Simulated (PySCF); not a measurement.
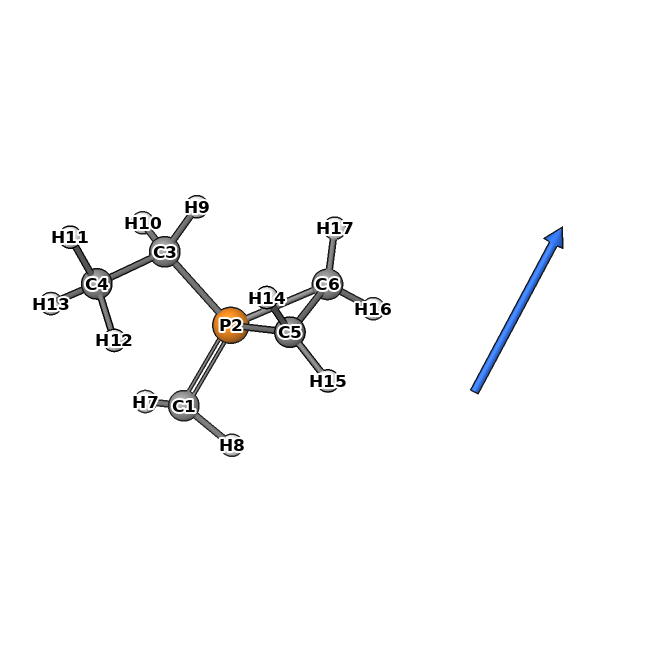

The arrow beside the molecule shows the direction of the dipole moment, from the negative to the positive end (its length means nothing). Geometry: a distorted geometry made from a computed GFN2-xTB structure, not a minimum. Properties computed with CAM-B3LYP/def2-SVPD, gas phase (PySCF 2.14.0).

**How large is the dipole moment?**

2.92 D; it points from the side of H7, H8 to the side of H17 (the outermost atoms at the two ends).

Timing: the TDDFT CAM-B3LYP/def2-SVPD run behind this (17 atoms in its input) took 36 s (wall time) on one thread of Arm Neoverse V1, with a peak memory of 1 GiB. The host was shared with other jobs, which can slow a run.
